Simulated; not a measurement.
**Abstraction of H: C2H8GaN + GeH(CH3)2 → C2H7GaN + GeH2(CH3)2**

Species: C2H8GaN `C[CH2][GaH][NH2]`, singlet; GeH(CH3)2, doublet; C2H7GaN `C[CH2][Ga][NH2]`, doublet; GeH2(CH3)2, singlet. A radical takes H: the energy is the difference in strength between the Ga–H bond broken and the Ge–H bond made.

Shapes, held fixed at every level: PBE0-D4/def2-TZVP. Flexible molecules stand in one conformer, not always the lowest. Programs: an electronic-structure code. Electronic energies: no zero-point or thermal term.

```json
{"level": "PBE-D4/def2-TZVPP", "kind": "GGA", "ΔE (kJ/mol)": "-21.3", "less CCSD(T)/def2-TZVPP": "-1.2", "core time (sum over the molecules)": "39 s"}
{"level": "B3LYP-D4/def2-TZVPP", "kind": "global hybrid", "ΔE (kJ/mol)": "-21.0", "less CCSD(T)/def2-TZVPP": "-0.9", "core time (sum over the molecules)": "72 s"}
{"level": "PBE0-D4/def2-TZVPP", "kind": "global hybrid", "ΔE (kJ/mol)": "-20.0", "less CCSD(T)/def2-TZVPP": "+0.1", "core time (sum over the molecules)": "52 s"}
{"level": "wB97M-V/def2-TZVPP", "kind": "range-separated hybrid", "ΔE (kJ/mol)": "-18.0", "less CCSD(T)/def2-TZVPP": "+2.1", "core time (sum over the molecules)": "2.8 min"}
{"level": "B2PLYP/def2-TZVPP", "kind": "double hybrid", "ΔE (kJ/mol)": "-21.2", "less CCSD(T)/def2-TZVPP": "-1.1", "core time (sum over the molecules)": "88 s"}
{"level": "CCSD/def2-TZVPP", "kind": "coupled cluster or CI", "ΔE (kJ/mol)": "-19.1", "less CCSD(T)/def2-TZVPP": "+1.0", "core time (sum over the molecules)": "–"}
{"level": "CCSD(T)/def2-TZVPP", "kind": "coupled cluster or CI", "ΔE (kJ/mol)": "-20.1", "less CCSD(T)/def2-TZVPP": "0.0", "core time (sum over the molecules)": "27 min"}
```

The highest level, CCSD(T)/def2-TZVPP, gives ΔE = -20.1 kJ/mol; the levels span -21.3 to -18.0. The column of differences is taken from that level and isn't an error. No measured value is set beside it here. Open shells run unrestricted. Relativity is left out for Ga, Ge. Outer-core shells of Ga, Ge are correlated in most correlated rows, in sets that cover them unevenly. Core time is wall time times threads, on shared x86 and Arm servers, and rough.

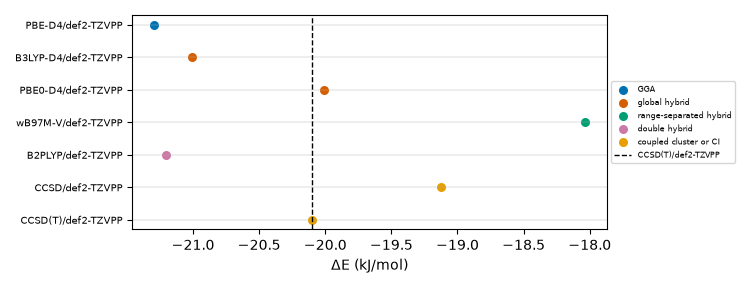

The values of the table, level by level.

Timing: 27 timed runs behind this (inputs of 10 to 12 atoms) needed 2.6 s to 4.5 min of wall time each (median 9 s), on 2 to 4 threads of AMD EPYC 7R13 or Arm Neoverse V1 (where recorded), plus one NVIDIA H100 GPU for 2 of the runs. Of these: PBE-D4/def2-TZVPP single point (4 runs), 2.6 to 6 s each on 2 to 4 threads; B3LYP-D4/def2-TZVPP single point (4 runs), 4.2 to 9 s each on 2 to 4 threads; wB97M-V/def2-TZVPP single point (4 runs), 12 to 23 s each on 2 to 4 threads; PBE0-D4/def2-TZVP vibrational analysis (3 runs), 1.7 to 4.2 min each on 2 to 4 threads. The times give a sense of scale, and aren't a controlled comparison. Some hosts and some GPUs were shared, and the program was a development build.
